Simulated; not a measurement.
**Molecular dynamics, with input and output: MoHBrCl₅F (part 1 of 5)**

System: MoHBrCl₅F.
Method: RKS PBE/def2-SVP.

It belongs to a series of runs on one base structure; here: dynamics from the highest image of the converged band. Figures and captions count atoms from 1; the log counts them from 0 in places.

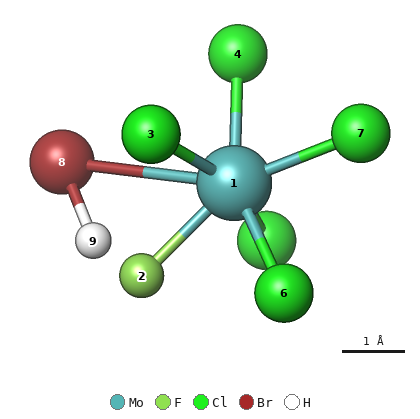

Fig. 1: The structure as given in the input (ball-and-stick view, seen at a tilt; atoms are numbered from 1 in the order of the input). Sticks mark near contacts.

### Results in brief

| quantity | value |
| --- | --- |
| outcome | finished |
| mean temperature over the second half | 355 K |
| trajectory | 200 steps, 100 fs |
| ensemble | nve |
| temperature in the input | 100.0 K |
| time step | 0.5 fs |
| potential energy (last step) | −137186.1771 eV |
| mean-field energy (last step) | −137186.1771 eV |
| largest force (length of the vector) (last step) | 0.999 eV/Å |
| hardware | 4 threads of Arm Neoverse V2, 24 GiB of memory available, shared host |
| wall time | 10 min (CPU time 40 min) |
| peak memory | 0.37 GiB |

The run takes a singlet; with an open-shell metal another spin state may lie lower. So short a trajectory is not equilibrated.

### Input file
```yaml
crystal:
  periodic: [false, false, false]
  atoms:
    - { symbol: Mo, position_ang: [0.148572, 0.11896, -0.193088] }
    - { symbol: F, position_ang: [0.566761, -0.457267, 1.81996] }
    - { symbol: Cl, position_ang: [2.418753, 0.00015, -0.319982] }
    - { symbol: Cl, position_ang: [0.189676, 2.216168, -1.204373] }
    - { symbol: Cl, position_ang: [-1.874256, 0.619362, 0.724913] }
    - { symbol: Cl, position_ang: [-0.181249, -2.181172, -0.076222] }
    - { symbol: Cl, position_ang: [-0.423163, -0.399787, -2.398391] }
    - { symbol: Br, position_ang: [1.008291, 2.248127, 2.126273] }
    - { symbol: H, position_ang: [0.822317, 0.62296, 2.255411] }
basis:
  gaussian: { orbitals: def2-SVP }
hamiltonian:
  xc: pbe
md:
  timestep: 0.5
  n_steps: 200
  ensemble: nve
  temperature: 100.0
  initial_velocities: maxwell_boltzmann
  seed: 10547
```

Command:
```bash
dft run input.yaml --threads 4 --pin off --max-ram 5120MiB --backend cpu --events-out ev --progress --plain --runs-dir out
```

### What the program printed
```
Engine: dft, aarch64-unknown-linux-gnu
Functional definition: PBE
  parameter kappa = 0.804
  parameter beta = 0.06672455060314922
  exchange = pbe_x(kappa = kappa, mu = beta*pi^2/3)
  correlation = pbe_c(beta = beta)
1829 factors; their error is unknown
mean field evaluation 1: about -137181.7092 eV, gradient 4.4e1 eV
mean field evaluation 2: about -136901.9377 eV, gradient 2.9e2 eV
mean field evaluation 4: about -137182.2941 eV, gradient 3.9e1 eV
mean field evaluation 8: about -137185.9395 eV, gradient 3.0e0 eV
mean field evaluation 16: about -137185.8339 eV, gradient 1.2e-1 eV
mean field evaluation 32: about -137164.7081 eV, gradient 5.9e1 eV
mean field evaluation 64: about -137177.7278 eV, gradient 1.6e1 eV
mean field -137185.83393807 eV, -5041.4864093260 hartree, gradient 1.8e-5 eV, S^2 0.000000; 4 other end points of the search recorded, 0 dependent functions left out
the calculation of the forces begins
reference -137185.83401264 eV, -5041.4864120665 hartree; 72, 72 occupied and 100, 100 virtual orbitals, 1829 factors
md step     0: t =     0.00 fs  T =   100.0 K  F+E_penalty+E_count = -137185.83393807 eV  E_kin = 0.090482 eV  conserved = -137185.74345607 eV  (235 SCF iters)
these checks for a lower state are left out or cut short: starts, cluster_reference, orbital_swaps, neighbouring_geometries, increment
1829 factors; their error is unknown
mean field -137185.83378071 eV, -5041.4864035432 hartree, gradient 1.4e-5 eV, S^2 0.000000; 0 other end points of the search recorded, 0 dependent functions left out
the calculation of the forces begins
reference -137185.83385529 eV, -5041.4864062839 hartree; 72, 72 occupied and 100, 100 virtual orbitals, 1829 factors
md step     1: t =     0.50 fs  T =    99.8 K  F+E_penalty+E_count = -137185.83378071 eV  E_kin = 0.090325 eV  conserved = -137185.74345598 eV  (40 SCF iters)
[... from here on the SCF iterations and repeated set-up lines of each step are left out, up to the last step ...]
md step     2: t =     1.00 fs  T =    99.3 K  F+E_penalty+E_count = -137185.83333934 eV  E_kin = 0.089884 eV  conserved = -137185.74345565 eV  (39 SCF iters)
md step     3: t =     1.50 fs  T =    98.5 K  F+E_penalty+E_count = -137185.83261954 eV  E_kin = 0.089165 eV  conserved = -137185.74345501 eV  (39 SCF iters)
md step     4: t =     2.00 fs  T =    97.5 K  F+E_penalty+E_count = -137185.83163138 eV  E_kin = 0.088178 eV  conserved = -137185.74345386 eV  (40 SCF iters)
md step     5: t =     2.50 fs  T =    96.1 K  F+E_penalty+E_count = -137185.83039016 eV  E_kin = 0.086938 eV  conserved = -137185.74345265 eV  (40 SCF iters)
md step     6: t =     3.00 fs  T =    94.5 K  F+E_penalty+E_count = -137185.82891508 eV  E_kin = 0.085464 eV  conserved = -137185.74345117 eV  (40 SCF iters)
md step     7: t =     3.50 fs  T =    92.6 K  F+E_penalty+E_count = -137185.82722991 eV  E_kin = 0.083781 eV  conserved = -137185.74344941 eV  (40 SCF iters)
md step     8: t =     4.00 fs  T =    90.5 K  F+E_penalty+E_count = -137185.82536292 eV  E_kin = 0.081915 eV  conserved = -137185.74344784 eV  (40 SCF iters)
md step     9: t =     4.50 fs  T =    88.3 K  F+E_penalty+E_count = -137185.82334481 eV  E_kin = 0.079899 eV  conserved = -137185.74344568 eV  (40 SCF iters)
md step    10: t =     5.00 fs  T =    85.9 K  F+E_penalty+E_count = -137185.82121030 eV  E_kin = 0.077767 eV  conserved = -137185.74344307 eV  (40 SCF iters)
md step    11: t =     5.50 fs  T =    83.5 K  F+E_penalty+E_count = -137185.81899699 eV  E_kin = 0.075556 eV  conserved = -137185.74344063 eV  (40 SCF iters)
md step    12: t =     6.00 fs  T =    81.0 K  F+E_penalty+E_count = -137185.81674322 eV  E_kin = 0.073305 eV  conserved = -137185.74343808 eV  (40 SCF iters)
md step    13: t =     6.50 fs  T =    78.5 K  F+E_penalty+E_count = -137185.81448854 eV  E_kin = 0.071053 eV  conserved = -137185.74343560 eV  (40 SCF iters)
md step    14: t =     7.00 fs  T =    76.1 K  F+E_penalty+E_count = -137185.81227229 eV  E_kin = 0.068839 eV  conserved = -137185.74343342 eV  (39 SCF iters)
md step    15: t =     7.50 fs  T =    73.7 K  F+E_penalty+E_count = -137185.81013207 eV  E_kin = 0.066701 eV  conserved = -137185.74343119 eV  (31 SCF iters)
md step    16: t =     8.00 fs  T =    71.5 K  F+E_penalty+E_count = -137185.80810374 eV  E_kin = 0.064675 eV  conserved = -137185.74342912 eV  (31 SCF iters)
md step    17: t =     8.50 fs  T =    69.4 K  F+E_penalty+E_count = -137185.80622006 eV  E_kin = 0.062793 eV  conserved = -137185.74342752 eV  (31 SCF iters)
md step    18: t =     9.00 fs  T =    67.5 K  F+E_penalty+E_count = -137185.80450899 eV  E_kin = 0.061083 eV  conserved = -137185.74342608 eV  (31 SCF iters)
md step    19: t =     9.50 fs  T =    65.8 K  F+E_penalty+E_count = -137185.80299400 eV  E_kin = 0.059569 eV  conserved = -137185.74342496 eV  (31 SCF iters)
md step    20: t =    10.00 fs  T =    64.4 K  F+E_penalty+E_count = -137185.80169276 eV  E_kin = 0.058269 eV  conserved = -137185.74342425 eV  (31 SCF iters)
md step    21: t =    10.50 fs  T =    63.2 K  F+E_penalty+E_count = -137185.80061659 eV  E_kin = 0.057193 eV  conserved = -137185.74342387 eV  (31 SCF iters)
md step    22: t =    11.00 fs  T =    62.3 K  F+E_penalty+E_count = -137185.79977051 eV  E_kin = 0.056347 eV  conserved = -137185.74342401 eV  (39 SCF iters)
md step    23: t =    11.50 fs  T =    61.6 K  F+E_penalty+E_count = -137185.79915260 eV  E_kin = 0.055728 eV  conserved = -137185.74342458 eV  (38 SCF iters)
md step    24: t =    12.00 fs  T =    61.1 K  F+E_penalty+E_count = -137185.79875445 eV  E_kin = 0.055329 eV  conserved = -137185.74342556 eV  (38 SCF iters)
md step    25: t =    12.50 fs  T =    60.9 K  F+E_penalty+E_count = -137185.79856169 eV  E_kin = 0.055135 eV  conserved = -137185.74342709 eV  (39 SCF iters)
md step    26: t =    13.00 fs  T =    60.9 K  F+E_penalty+E_count = -137185.79855387 eV  E_kin = 0.055125 eV  conserved = -137185.74342873 eV  (38 SCF iters)
md step    27: t =    13.50 fs  T =    61.1 K  F+E_penalty+E_count = -137185.79870660 eV  E_kin = 0.055276 eV  conserved = -137185.74343058 eV  (39 SCF iters)
md step    28: t =    14.00 fs  T =    61.4 K  F+E_penalty+E_count = -137185.79899182 eV  E_kin = 0.055559 eV  conserved = -137185.74343234 eV  (38 SCF iters)
md step    29: t =    14.50 fs  T =    61.8 K  F+E_penalty+E_count = -137185.79938048 eV  E_kin = 0.055946 eV  conserved = -137185.74343434 eV  (38 SCF iters)
md step    30: t =    15.00 fs  T =    62.3 K  F+E_penalty+E_count = -137185.79984293 eV  E_kin = 0.056407 eV  conserved = -137185.74343617 eV  (38 SCF iters)
md step    31: t =    15.50 fs  T =    62.9 K  F+E_penalty+E_count = -137185.80035212 eV  E_kin = 0.056914 eV  conserved = -137185.74343781 eV  (38 SCF iters)
md step    32: t =    16.00 fs  T =    63.5 K  F+E_penalty+E_count = -137185.80088506 eV  E_kin = 0.057446 eV  conserved = -137185.74343906 eV  (38 SCF iters)
md step    33: t =    16.50 fs  T =    64.1 K  F+E_penalty+E_count = -137185.80142518 eV  E_kin = 0.057985 eV  conserved = -137185.74343978 eV  (38 SCF iters)
md step    34: t =    17.00 fs  T =    64.7 K  F+E_penalty+E_count = -137185.80196383 eV  E_kin = 0.058524 eV  conserved = -137185.74343966 eV  (39 SCF iters)
md step    35: t =    17.50 fs  T =    65.3 K  F+E_penalty+E_count = -137185.80250249 eV  E_kin = 0.059063 eV  conserved = -137185.74343913 eV  (38 SCF iters)
md step    36: t =    18.00 fs  T =    65.9 K  F+E_penalty+E_count = -137185.80305180 eV  E_kin = 0.059614 eV  conserved = -137185.74343794 eV  (38 SCF iters)
md step    37: t =    18.50 fs  T =    66.5 K  F+E_penalty+E_count = -137185.80363231 eV  E_kin = 0.060196 eV  conserved = -137185.74343644 eV  (39 SCF iters)
md step    38: t =    19.00 fs  T =    67.2 K  F+E_penalty+E_count = -137185.80427149 eV  E_kin = 0.060837 eV  conserved = -137185.74343438 eV  (39 SCF iters)
md step    39: t =    19.50 fs  T =    68.0 K  F+E_penalty+E_count = -137185.80500208 eV  E_kin = 0.061570 eV  conserved = -137185.74343225 eV  (39 SCF iters)
md step    40: t =    20.00 fs  T =    69.0 K  F+E_penalty+E_count = -137185.80585714 eV  E_kin = 0.062427 eV  conserved = -137185.74343035 eV  (39 SCF iters)
md step    41: t =    20.50 fs  T =    70.1 K  F+E_penalty+E_count = -137185.80686556 eV  E_kin = 0.063436 eV  conserved = -137185.74342907 eV  (39 SCF iters)
md step    42: t =    21.00 fs  T =    71.4 K  F+E_penalty+E_count = -137185.80804688 eV  E_kin = 0.064618 eV  conserved = -137185.74342855 eV  (39 SCF iters)
md step    43: t =    21.50 fs  T =    72.9 K  F+E_penalty+E_count = -137185.80940740 eV  E_kin = 0.065978 eV  conserved = -137185.74342899 eV  (38 SCF iters)
md step    44: t =    22.00 fs  T =    74.6 K  F+E_penalty+E_count = -137185.81093730 eV  E_kin = 0.067507 eV  conserved = -137185.74343060 eV  (39 SCF iters)
md step    45: t =    22.50 fs  T =    76.5 K  F+E_penalty+E_count = -137185.81260954 eV  E_kin = 0.069176 eV  conserved = -137185.74343334 eV  (39 SCF iters)
md step    46: t =    23.00 fs  T =    78.4 K  F+E_penalty+E_count = -137185.81438120 eV  E_kin = 0.070944 eV  conserved = -137185.74343674 eV  (39 SCF iters)
md step    47: t =    23.50 fs  T =    80.4 K  F+E_penalty+E_count = -137185.81619805 eV  E_kin = 0.072758 eV  conserved = -137185.74344054 eV  (39 SCF iters)
md step    48: t =    24.00 fs  T =    82.4 K  F+E_penalty+E_count = -137185.81799990 eV  E_kin = 0.074556 eV  conserved = -137185.74344423 eV  (39 SCF iters)
md step    49: t =    24.50 fs  T =    84.3 K  F+E_penalty+E_count = -137185.81972809 eV  E_kin = 0.076281 eV  conserved = -137185.74344743 eV  (39 SCF iters)
md step    50: t =    25.00 fs  T =    86.1 K  F+E_penalty+E_count = -137185.82133275 eV  E_kin = 0.077883 eV  conserved = -137185.74344965 eV  (39 SCF iters)
md step    51: t =    25.50 fs  T =    87.7 K  F+E_penalty+E_count = -137185.82277987 eV  E_kin = 0.079329 eV  conserved = -137185.74345050 eV  (39 SCF iters)
md step    52: t =    26.00 fs  T =    89.1 K  F+E_penalty+E_count = -137185.82405675 eV  E_kin = 0.080607 eV  conserved = -137185.74344980 eV  (39 SCF iters)
md step    53: t =    26.50 fs  T =    90.3 K  F+E_penalty+E_count = -137185.82517524 eV  E_kin = 0.081728 eV  conserved = -137185.74344748 eV  (39 SCF iters)
md step    54: t =    27.00 fs  T =    91.4 K  F+E_penalty+E_count = -137185.82617256 eV  E_kin = 0.082729 eV  conserved = -137185.74344372 eV  (39 SCF iters)
md step    55: t =    27.50 fs  T =    92.5 K  F+E_penalty+E_count = -137185.82710919 eV  E_kin = 0.083670 eV  conserved = -137185.74343875 eV  (39 SCF iters)
md step    56: t =    28.00 fs  T =    93.5 K  F+E_penalty+E_count = -137185.82806453 eV  E_kin = 0.084632 eV  conserved = -137185.74343298 eV  (39 SCF iters)
md step    57: t =    28.50 fs  T =    94.7 K  F+E_penalty+E_count = -137185.82913011 eV  E_kin = 0.085703 eV  conserved = -137185.74342696 eV  (38 SCF iters)
md step    58: t =    29.00 fs  T =    96.1 K  F+E_penalty+E_count = -137185.83040105 eV  E_kin = 0.086980 eV  conserved = -137185.74342132 eV  (38 SCF iters)
md step    59: t =    29.50 fs  T =    97.9 K  F+E_penalty+E_count = -137185.83196615 eV  E_kin = 0.088549 eV  conserved = -137185.74341673 eV  (39 SCF iters)
md step    60: t =    30.00 fs  T =   100.0 K  F+E_penalty+E_count = -137185.83389744 eV  E_kin = 0.090484 eV  conserved = -137185.74341378 eV  (39 SCF iters)
md step    61: t =    30.50 fs  T =   102.6 K  F+E_penalty+E_count = -137185.83624028 eV  E_kin = 0.092827 eV  conserved = -137185.74341315 eV  (38 SCF iters)
md step    62: t =    31.00 fs  T =   105.6 K  F+E_penalty+E_count = -137185.83900428 eV  E_kin = 0.095589 eV  conserved = -137185.74341523 eV  (39 SCF iters)
md step    63: t =    31.50 fs  T =   109.1 K  F+E_penalty+E_count = -137185.84215737 eV  E_kin = 0.098737 eV  conserved = -137185.74342024 eV  (39 SCF iters)
md step    64: t =    32.00 fs  T =   112.9 K  F+E_penalty+E_count = -137185.84562361 eV  E_kin = 0.102196 eV  conserved = -137185.74342794 eV  (38 SCF iters)
md step    65: t =    32.50 fs  T =   117.0 K  F+E_penalty+E_count = -137185.84928690 eV  E_kin = 0.105849 eV  conserved = -137185.74343765 eV  (38 SCF iters)
md step    66: t =    33.00 fs  T =   121.1 K  F+E_penalty+E_count = -137185.85300175 eV  E_kin = 0.109554 eV  conserved = -137185.74344822 eV  (38 SCF iters)
md step    67: t =    33.50 fs  T =   125.1 K  F+E_penalty+E_count = -137185.85661176 eV  E_kin = 0.113153 eV  conserved = -137185.74345833 eV  (38 SCF iters)
md step    68: t =    34.00 fs  T =   128.8 K  F+E_penalty+E_count = -137185.85997358 eV  E_kin = 0.116508 eV  conserved = -137185.74346569 eV  (38 SCF iters)
md step    69: t =    34.50 fs  T =   132.1 K  F+E_penalty+E_count = -137185.86298737 eV  E_kin = 0.119519 eV  conserved = -137185.74346885 eV  (38 SCF iters)
md step    70: t =    35.00 fs  T =   135.0 K  F+E_penalty+E_count = -137185.86562288 eV  E_kin = 0.122157 eV  conserved = -137185.74346630 eV  (38 SCF iters)
md step    71: t =    35.50 fs  T =   137.6 K  F+E_penalty+E_count = -137185.86793912 eV  E_kin = 0.124481 eV  conserved = -137185.74345777 eV  (38 SCF iters)
md step    72: t =    36.00 fs  T =   140.0 K  F+E_penalty+E_count = -137185.87008667 eV  E_kin = 0.126642 eV  conserved = -137185.74344436 eV  (38 SCF iters)
md step    73: t =    36.50 fs  T =   142.4 K  F+E_penalty+E_count = -137185.87228849 eV  E_kin = 0.128860 eV  conserved = -137185.74342880 eV  (38 SCF iters)
md step    74: t =    37.00 fs  T =   145.2 K  F+E_penalty+E_count = -137185.87479806 eV  E_kin = 0.131383 eV  conserved = -137185.74341482 eV  (38 SCF iters)
md step    75: t =    37.50 fs  T =   148.6 K  F+E_penalty+E_count = -137185.87784147 eV  E_kin = 0.134436 eV  conserved = -137185.74340557 eV  (38 SCF iters)
md step    76: t =    38.00 fs  T =   152.7 K  F+E_penalty+E_count = -137185.88156085 eV  E_kin = 0.138156 eV  conserved = -137185.74340476 eV  (38 SCF iters)
md step    77: t =    38.50 fs  T =   157.6 K  F+E_penalty+E_count = -137185.88596844 eV  E_kin = 0.142555 eV  conserved = -137185.74341316 eV  (37 SCF iters)
md step    78: t =    39.00 fs  T =   163.0 K  F+E_penalty+E_count = -137185.89093400 eV  E_kin = 0.147505 eV  conserved = -137185.74342930 eV  (38 SCF iters)
md step    79: t =    39.50 fs  T =   168.8 K  F+E_penalty+E_count = -137185.89620779 eV  E_kin = 0.152757 eV  conserved = -137185.74345055 eV  (38 SCF iters)
md step    80: t =    40.00 fs  T =   174.6 K  F+E_penalty+E_count = -137185.90147055 eV  E_kin = 0.158000 eV  conserved = -137185.74347092 eV  (39 SCF iters)
md step    81: t =    40.50 fs  T =   180.1 K  F+E_penalty+E_count = -137185.90640736 eV  E_kin = 0.162921 eV  conserved = -137185.74348661 eV  (39 SCF iters)
md step    82: t =    41.00 fs  T =   184.9 K  F+E_penalty+E_count = -137185.91077323 eV  E_kin = 0.167278 eV  conserved = -137185.74349514 eV  (39 SCF iters)
md step    83: t =    41.50 fs  T =   188.9 K  F+E_penalty+E_count = -137185.91444070 eV  E_kin = 0.170946 eV  conserved = -137185.74349474 eV  (39 SCF iters)
md step    84: t =    42.00 fs  T =   192.2 K  F+E_penalty+E_count = -137185.91742240 eV  E_kin = 0.173936 eV  conserved = -137185.74348622 eV  (39 SCF iters)
md step    85: t =    42.50 fs  T =   194.9 K  F+E_penalty+E_count = -137185.91986077 eV  E_kin = 0.176389 eV  conserved = -137185.74347158 eV  (39 SCF iters)
md step    86: t =    43.00 fs  T =   197.3 K  F+E_penalty+E_count = -137185.92199461 eV  E_kin = 0.178541 eV  conserved = -137185.74345411 eV  (38 SCF iters)
md step    87: t =    43.50 fs  T =   199.7 K  F+E_penalty+E_count = -137185.92410854 eV  E_kin = 0.180671 eV  conserved = -137185.74343705 eV  (38 SCF iters)
md step    88: t =    44.00 fs  T =   202.3 K  F+E_penalty+E_count = -137185.92647834 eV  E_kin = 0.183054 eV  conserved = -137185.74342401 eV  (38 SCF iters)
md step    89: t =    44.50 fs  T =   205.5 K  F+E_penalty+E_count = -137185.92931786 eV  E_kin = 0.185901 eV  conserved = -137185.74341733 eV  (38 SCF iters)
md step    90: t =    45.00 fs  T =   209.2 K  F+E_penalty+E_count = -137185.93273934 eV  E_kin = 0.189321 eV  conserved = -137185.74341851 eV  (37 SCF iters)
md step    91: t =    45.50 fs  T =   213.6 K  F+E_penalty+E_count = -137185.93672983 eV  E_kin = 0.193302 eV  conserved = -137185.74342759 eV  (38 SCF iters)
md step    92: t =    46.00 fs  T =   218.5 K  F+E_penalty+E_count = -137185.94114955 eV  E_kin = 0.197706 eV  conserved = -137185.74344339 eV  (38 SCF iters)
md step    93: t =    46.50 fs  T =   223.6 K  F+E_penalty+E_count = -137185.94575243 eV  E_kin = 0.202289 eV  conserved = -137185.74346295 eV  (36 SCF iters)
md step    94: t =    47.00 fs  T =   228.5 K  F+E_penalty+E_count = -137185.95023039 eV  E_kin = 0.206748 eV  conserved = -137185.74348284 eV  (35 SCF iters)
md step    95: t =    47.50 fs  T =   232.9 K  F+E_penalty+E_count = -137185.95427259 eV  E_kin = 0.210774 eV  conserved = -137185.74349854 eV  (36 SCF iters)
md step    96: t =    48.00 fs  T =   236.7 K  F+E_penalty+E_count = -137185.95763448 eV  E_kin = 0.214129 eV  conserved = -137185.74350597 eV  (36 SCF iters)
md step    97: t =    48.50 fs  T =   239.5 K  F+E_penalty+E_count = -137185.96019989 eV  E_kin = 0.216697 eV  conserved = -137185.74350286 eV  (36 SCF iters)
md step    98: t =    49.00 fs  T =   241.5 K  F+E_penalty+E_count = -137185.96201824 eV  E_kin = 0.218530 eV  conserved = -137185.74348861 eV  (36 SCF iters)
md step    99: t =    49.50 fs  T =   243.0 K  F+E_penalty+E_count = -137185.96330649 eV  E_kin = 0.219840 eV  conserved = -137185.74346665 eV  (36 SCF iters)
md step   100: t =    50.00 fs  T =   244.2 K  F+E_penalty+E_count = -137185.96440146 eV  E_kin = 0.220959 eV  conserved = -137185.74344232 eV  (37 SCF iters)
md step   101: t =    50.50 fs  T =   245.6 K  F+E_penalty+E_count = -137185.96567561 eV  E_kin = 0.222253 eV  conserved = -137185.74342252 eV  (37 SCF iters)
md step   102: t =    51.00 fs  T =   247.6 K  F+E_penalty+E_count = -137185.96743325 eV  E_kin = 0.224020 eV  conserved = -137185.74341307 eV  (38 SCF iters)
md step   103: t =    51.50 fs  T =   250.2 K  F+E_penalty+E_count = -137185.96982052 eV  E_kin = 0.226404 eV  conserved = -137185.74341646 eV  (38 SCF iters)
md step   104: t =    52.00 fs  T =   253.5 K  F+E_penalty+E_count = -137185.97278198 eV  E_kin = 0.229349 eV  conserved = -137185.74343302 eV  (38 SCF iters)
md step   105: t =    52.50 fs  T =   257.1 K  F+E_penalty+E_count = -137185.97607167 eV  E_kin = 0.232614 eV  conserved = -137185.74345764 eV  (37 SCF iters)
md step   106: t =    53.00 fs  T =   260.7 K  F+E_penalty+E_count = -137185.97932540 eV  E_kin = 0.235843 eV  conserved = -137185.74348290 eV  (38 SCF iters)
md step   107: t =    53.50 fs  T =   263.8 K  F+E_penalty+E_count = -137185.98216598 eV  E_kin = 0.238663 eV  conserved = -137185.74350332 eV  (38 SCF iters)
```
